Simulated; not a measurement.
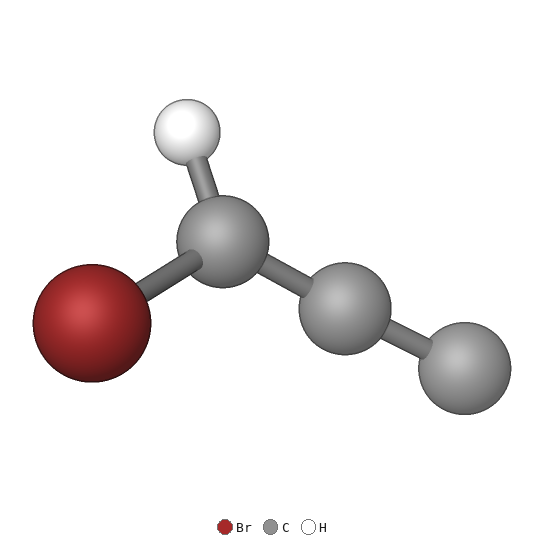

A ball-and-stick model of a molecule.

The geometry was computed by an optimisation with PBE0-D4/def2-TZVP. No frequency run is at hand to confirm it as a minimum.

What does the picture show?

It has 5 atoms: 3 carbon, 1 hydrogen and 1 bromine (C₃HBr). This geometry has Cs symmetry. All atoms lie on one plane. Coordination: 1 C linear; 1 C trigonal planar.

The parts below concern this one geometry. Atoms keep their numbers from picture to picture.

### Shape

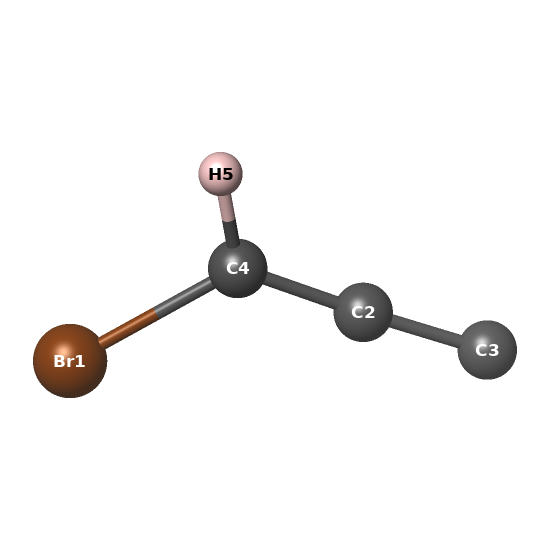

Numbered structure. No frequency run is at hand to confirm it as a minimum.

Which atoms are bonded, and how long are the bonds?

| bond | length (Å) |
| --- | --- |
| Br1–C4 | 1.859 |
| C2–C3 | 1.277 |
| C2–C4 | 1.318 |
| C4–H5 | 1.086 |

### Dipole moment

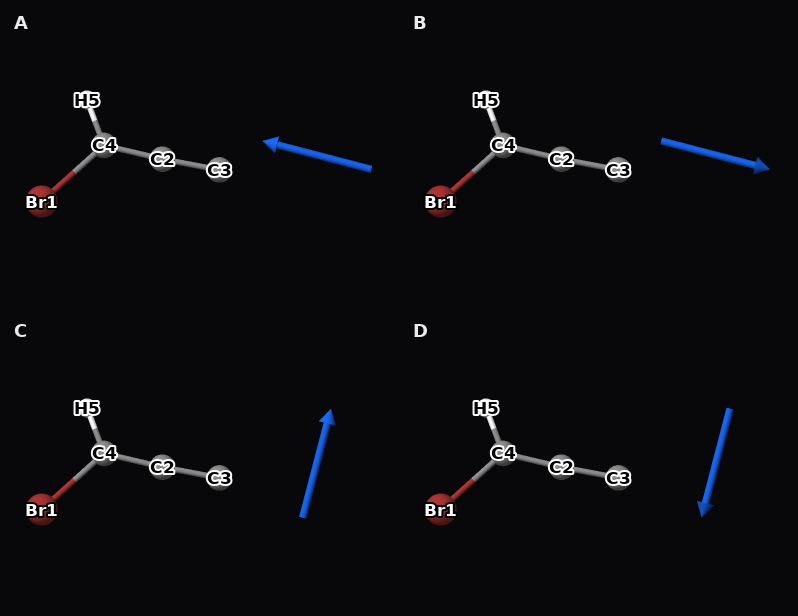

The same molecule four times, each with an arrow. No frequency run is at hand to confirm it as a minimum. Properties computed with RKS PBE0-D4/def2-TZVP.

> Which arrow points along the dipole moment, from the negative to the positive end?

A. The dipole moment is 4.15 D; it points from the side of C3 to the side of Br1 (the outermost atoms at the two ends).

### Charges

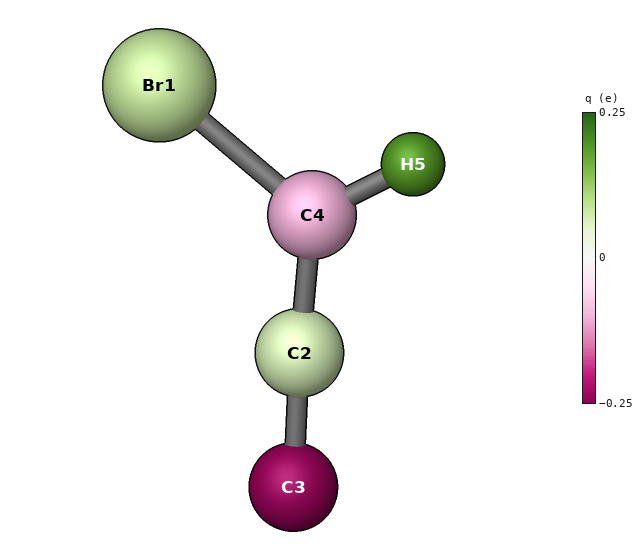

Atoms are coloured by their Mulliken charges. No frequency run is at hand to confirm it as a minimum. Method: RKS PBE0-D4/def2-TZVP.

List the Mulliken charges.

```
atom  value (e)
 Br1       0.08
  C2       0.07
  C3      −0.24
  C4      −0.10
  H5       0.19
```

### Electronic properties

No frequency run is at hand to confirm it as a minimum. Properties computed with RKS PBE0-D4/def2-TZVPP.

> What is the HOMO–LUMO gap?

4.10 eV.

> Give the HOMO energy (Kohn–Sham orbital) at this level.

−8.21 eV.

Mulliken values depend strongly on the basis set and can even reverse the polarity of a bond.

Wall times with 5 atoms in the input: PBE0-D4/def2-TZVPP, 2.2 s; PBE0-D4/def2-TZVP, 22 s. They ran on 2 threads of Intel Xeon Platinum 8259CL. Launch command: `dft run in.yaml --threads 2 --pin off --events-out ev --progress --plain --max-ram 4352MiB`. The times give a sense of scale, and aren't a controlled comparison. The hosts were shared, so the times are rough. The program was a development build.
